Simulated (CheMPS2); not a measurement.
# IBr (iodine monobromide): DMRG/STO-6G

Aim: the vertical singlet–triplet gap of IBr (iodine monobromide) at DMRG/STO-6G, from 2 runs. 

Program for the calculation: CheMPS2 1.8.12.

1 further run of the same task is left out (set aside as unsound or not needed).

## (1) The structure to begin with

IBr has 2 atoms, charge 0, and is taken as a singlet. SMILES: `BrI`. The coordinates come from a PBE0-D4/def2-TZVP relaxation.

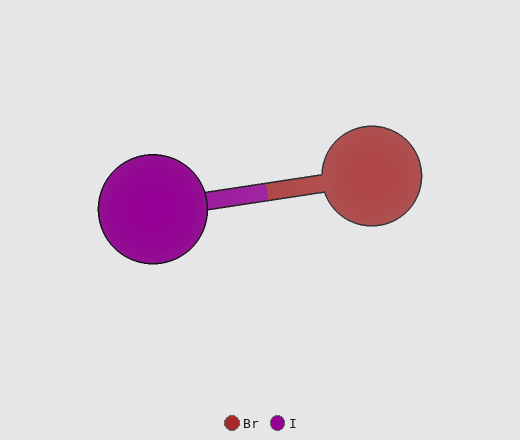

Viewed from a chosen angle; bromine red, iodine purple.

## (2) A single-point energy at DMRG/STO-6G

integrals.py

```python
import numpy as np
from pyscf import ao2mo, cc, dft, gto, lo, mcscf, mp, scf
from pyscf.tools import fcidump

mol = gto.M(atom="""
Br
I 1 2.46375
""", basis="sto-6g", spin=0, verbose=4, max_memory=2000)
print("nao                      = %d" % (mol.nao))
mf = scf.RHF(mol)
mf.conv_tol = 1e-10
mf.max_cycle = 200
mf.kernel()
if not mf.converged:
    mf = mf.newton().run(mf.mo_coeff, mf.mo_occ)
print(f"reference energy         = {mf.e_tot:.10f}")
ref = mf
pt = mp.MP2(ref, frozen=27).run()
mycc = cc.CCSD(ref, frozen=27)
mycc.max_cycle = 150
mycc.kernel()
print(f"MP2 total energy         = {pt.e_tot:.10f}")
if mycc.converged:
    print(f"CCSD total energy        = {mycc.e_tot:.10f}")
    print(f"CCSD(T) total energy     = {mycc.e_tot + mycc.ccsd_t():.10f}")
    print("T1                       = %.4f" % (mycc.get_t1_diagnostic()))
ks = dft.RKS(mol, xc="tpss").set(conv_tol=1e-9, verbose=3).run()
if ks.converged:
    print("E(TPSS)                  = %.8f" % (ks.e_tot))
ks = dft.RKS(mol, xc="bhandhlyp").set(conv_tol=1e-9, verbose=3).run()
if ks.converged:
    print(f"E(BHLYP)                 = {ks.e_tot:.8f}")
ks = dft.RKS(mol, xc="lda,vwn5").set(conv_tol=1e-9, verbose=3).run()
if ks.converged:
    print(f"E(SVWN5)                 = {ks.e_tot:.8f}")
ks = dft.RKS(mol, xc="r2scan").set(conv_tol=1e-9, verbose=3).run()
if ks.converged:
    print(f"E(r2SCAN)                = {ks.e_tot:.8f}")
mo = mf.mo_coeff.copy()
for a, b in ((27, 44), (44, 45)):
    if b - a > 1:
        mo[:, a:b] = lo.PM(mol, mo[:, a:b]).kernel()
mf.mo_coeff = mo
cas = mcscf.CASCI(mf, 18, 34)
h1, ecore = cas.get_h1eff()
fcidump.from_integrals("FCIDUMP", h1, cas.get_h2eff(), 18, 34, nuc=ecore, ms=0)
ci = mcscf.CASCI(mf, 18, (17, 17))
ci.fix_spin_(ss=0)
ci.fcisolver.conv_tol = 1e-10
ci.fcisolver.max_cycle = 200
ci.kernel()
print("exact diagonalisation    = %.10f" % (ci.e_tot))
```

dmrg.input

```
FCIDUMP = FCIDUMP
GROUP = 0
MULTIPLICITY = 1
NELECTRONS = 34
IRREP = 0
EXCITATION = 0
SWEEP_STATES = 400, 600, 800, 800
SWEEP_ENERGY_CONV = 1e-04, 1e-04, 1e-04, 1e-06
SWEEP_MAX_SWEEPS = 4, 3, 3, 6
SWEEP_NOISE_PREFAC = 0.05, 0.05, 0.005, 0.0
SWEEP_DVDSON_RTOL = 3e-05, 3e-05, 3e-05, 3e-06
NOCC = 0
NACT = 18
NVIR = 0
MOLCAS_FIEDLER = TRUE
PRINT_CORR = FALSE
TMP_FOLDER = .
```

Command:

```bash
$ python integrals.py && chemps2 --file=dmrg.input
```

What it wrote:

```text
$ python integrals.py

[INPUT] verbose = 4
[INPUT] num. atoms = 2
[INPUT] num. electrons = 88
[INPUT] charge = 0
[INPUT] spin (= nelec alpha-beta = 2S) = 0
[INPUT] symmetry False subgroup None
[INPUT] Mole.unit = angstrom
[INPUT] Symbol           X                Y                Z      unit          X                Y                Z       unit  Magmom
[INPUT]  1 Br     0.000000000000   0.000000000000   0.000000000000 AA    0.000000000000   0.000000000000   0.000000000000 Bohr   0.0
[INPUT]  2 I      2.463750000000   0.000000000000   0.000000000000 AA    4.655812739397   0.000000000000   0.000000000000 Bohr   0.0

nuclear repulsion = 398.426677323836
number of shells = 19
number of NR pGTOs = 270
number of NR cGTOs = 45
basis = sto-6g
ecp = {}
CPU time:         0.64
nao                      = 45

******** <class 'pyscf.scf.hf.RHF'> ********
method = RHF
initial guess = minao
damping factor = 0
level_shift factor = 0
DIIS = <class 'pyscf.scf.diis.CDIIS'>
diis_start_cycle = 1
diis_space = 8
diis_damp = 0
SCF conv_tol = 1e-10
SCF conv_tol_grad = None
SCF max_cycles = 200
direct_scf = True
direct_scf_tol = 1e-13
chkfile to save SCF result = tmpkqdcktka
max_memory 2000 MB (current use 117 MB)
Set gradient conv threshold to 1e-05
Initial guess from minao.
[... 15 lines left out ...]
converged SCF energy = -9445.26452420182
[... 33 lines left out ...]
CCSD converged
[... 4 lines left out ...]
CCSD(T) total energy     = -9445.2849169374
[... 32 lines left out ...]
converged SCF energy = -9438.90470921209
[... 59 lines left out ...]
CASCI converged
[... 112 lines left out ...]
***     Minimum energy           = -9445.28491610205
[... 8 lines left out ...]
***     Maximum discarded weight = 0
[... 14 lines left out ...]
***     Maximum discarded weight during the last sweep     = 0
[... 12 lines left out ...]
***     Minimum energy           = -9445.28491691082
[... 14 lines left out ...]
***     Minimum energy           = -9445.28491691082
[... 7 lines left out ...]
***     Maximum discarded weight = 0
[... 14 lines left out ...]
***     Maximum discarded weight = 0
[... 14 lines left out ...]
***     Maximum discarded weight during the last sweep     = 0
******************************************************************
```

Wall time 23 s (1 thread of Arm Neoverse V1, shared host); peak memory 0.24 GiB.

## (3) The triplet: the energy at DMRG/STO-6G

integrals.py

```python
from pyscf import ao2mo, dft, gto, mcscf, mp, scf
from pyscf.tools import fcidump

mol = gto.M(atom=[
    ("Br", (0.000000, -0.000000, -0.002890)),
    ("I", (-0.000000, 0.000000, 2.460860)),
], basis="sto-6g", charge=0, spin=2, verbose=3)
print("nao = %d" % (mol.nao))
mf = scf.ROHF(mol)
mf.conv_tol = 1e-10
mf.max_cycle = 200
mf.kernel()
if not mf.converged:
    mf = mf.newton().run(mf.mo_coeff, mf.mo_occ)
print("SCF energy = %.10f" % (mf.e_tot))
# a few density functionals on the same geometry and basis
ks = dft.UKS(mol, xc="tpss").set(conv_tol=1e-9, verbose=3).run(mf.make_rdm1())
if ks.converged:
    print(f"E(TPSS) = {ks.e_tot:.8f}")
ks = dft.UKS(mol, xc="bhandhlyp").set(conv_tol=1e-9, verbose=3).run(mf.make_rdm1())
if ks.converged:
    print(f"E(BHLYP) = {ks.e_tot:.8f}")
ks = dft.UKS(mol, xc="lda,vwn5").set(conv_tol=1e-9, verbose=3).run(mf.make_rdm1())
if ks.converged:
    print("E(SVWN5) = %.8f" % (ks.e_tot))
ks = dft.UKS(mol, xc="r2scan").set(conv_tol=1e-9, verbose=3).run(mf.make_rdm1())
if ks.converged:
    print(f"E(r2SCAN) = {ks.e_tot:.8f}")
# natural orbitals of MP2 give a compact matrix product state
occ_no, mo = mcscf.addons.make_natural_orbitals(mp.MP2(mf.to_uhf(), frozen=27).run())
mf.mo_coeff = mo
# FCIDUMP for the DMRG program
cas = mcscf.CASCI(mf, 18, 34)
h1, ecore = cas.get_h1eff()
fcidump.from_integrals("FCIDUMP", h1, cas.get_h2eff(), 18, 34, nuc=ecore, ms=2)
# FCI check
ci = mcscf.CASCI(mf, 18, (18, 16))
ci.fix_spin_(ss=2)
ci.fcisolver.conv_tol = 1e-10
ci.fcisolver.max_cycle = 200
ci.kernel()
print("exact diagonalisation = %.10f" % (ci.e_tot))
```

dmrg.input

```
FCIDUMP = FCIDUMP
GROUP = 0
MULTIPLICITY = 3
NELECTRONS = 34
IRREP = 0
EXCITATION = 0
SWEEP_STATES = 100, 200, 400, 800, 800
SWEEP_ENERGY_CONV = 1e-04, 1e-04, 1e-04, 1e-04, 1e-06
SWEEP_MAX_SWEEPS = 4, 2, 3, 2, 6
SWEEP_NOISE_PREFAC = 0.5, 0.05, 0.05, 0.005, 0.0
SWEEP_DVDSON_RTOL = 1e-04, 1e-04, 1e-04, 1e-04, 1e-05
NOCC = 0
NACT = 18
NVIR = 0
MOLCAS_FIEDLER = FALSE
PRINT_CORR = TRUE
TMP_FOLDER = .
```

Command:

```bash
$ python integrals.py && chemps2 --file=dmrg.input
```

What it wrote:

```text
$ python integrals.py
nao = 45
converged SCF energy = -9445.14573503152
SCF energy = -9445.1457350315
SCF not converged.
SCF energy = -9448.58692820122 after 50 cycles  <S^2> = 2  2S+1 = 3
converged SCF energy = -9449.09686248345  <S^2> = 2  2S+1 = 3
E(BHLYP) = -9449.09686248
SCF not converged.
SCF energy = -9438.80695548219 after 50 cycles  <S^2> = 2  2S+1 = 3
SCF not converged.
SCF energy = -9449.14279021006 after 50 cycles  <S^2> = 2  2S+1 = 3
E(UMP2) = -9445.15226637901  E_corr = -0.00653134749287194
E(SCS-UMP2) = -9445.14791214735  E_corr = -0.00217711583095731
CASCI E = -9445.16118621056  E(CI) = -1279.27591924855  S^2 = 2.0000000
exact diagonalisation = -9445.1611862106

$ chemps2 --file=dmrg.input

Running chemps2 version 1.8.12 () with the following options:

[... 65 lines left out ...]
***     Maximum discarded weight = 0
[... 44 lines left out ...]
***     Minimum energy           = -9445.16118620804
[... 7 lines left out ...]
***     Maximum discarded weight = 0
[... 14 lines left out ...]
***     Maximum discarded weight = 0
[... 14 lines left out ...]
***     Maximum discarded weight during the last sweep     = 0
[... 12 lines left out ...]
***     Minimum energy           = -9445.16118620804
[... 14 lines left out ...]
***     Minimum energy           = -9445.16118620804
[... 7 lines left out ...]
***     Maximum discarded weight = 0
[... 14 lines left out ...]
***     Maximum discarded weight = 0
[... 14 lines left out ...]
***     Maximum discarded weight during the last sweep     = 0
[... 120 lines left out ...]

   Columns 17 to 18

   -0.000000   -0.000000
   -0.000000   -0.000000
   -0.000000   -0.000000
[... 14 lines of this table left out ...]
   -0.138364   -0.444481

--------------------------------------------------------
Two-orbital mutual information = 0.5 * ( s1(i) + s1(j) - s2(i,j) ) * ( 1 - delta(i,j) )
Hamiltonian index order is used!

   Columns 1 to 8

    0           0.000000    0.000000    0.000000    0.000000    0.000000    0.000000    0.000000
    0.000000    0           0.000000    0.000000    0.000000    0.000000    0.000000    0.000000
    0.000000    0.000000    0           0.000000    0.000000    0.000000    0.000000    0.000000
[... 14 lines of this table left out ...]
    0.000000    0.000000    0.000000    0.000000    0.000000    0.000000    0.000000    0.000000

   Columns 9 to 16

    0.000000    0.000000    0.000000    0.000000    0.000000    0.000000    0.000000    0.000000
    0.000000    0.000000    0.000000    0.000000    0.000000    0.000000    0.000000    0.000000
    0.000000    0.000000    0.000000    0.000000    0.000000    0.000000    0.000000    0.000000
[... 14 lines of this table left out ...]
    0.000000    0.000000    0.000001    0.000000    0.000002    0.000001    0.140654    0.062485

   Columns 17 to 18

    0.000000    0.000000
    0.000000    0.000000
    0.000000    0.000000
[... 12 lines of this table left out ...]
    0.092172    0.062485
    0           0.197699
    0.197699    0

--------------------------------------------------------
```

It took 72 s on 1 thread of Arm Neoverse V1, shared host; peak memory 0.24 GiB.

## (4) Outcome

Level: DMRG/STO-6G, 27 core orbitals frozen.

```
                                          quantity           value
                  run 1, DMRG/STO-6G: total energy  -9445.28492 Eh
run 1, DMRG/STO-6G: T1 diagnostic of the CCSD step           0.003
                             triplet: total energy  -9445.16119 Eh
  vertical energy of the triplet above the singlet        3.367 eV
```

**Reading.** At this shape the triplet lies 3.37 eV (325 kJ/mol) above the singlet. In a minimal basis such a difference can be off by several eV, whatever the method. Relativity is left out (run 1, DMRG/STO-6G) although the molecule holds a heavy atom. Relativity is left out (triplet) although the molecule holds a heavy atom.
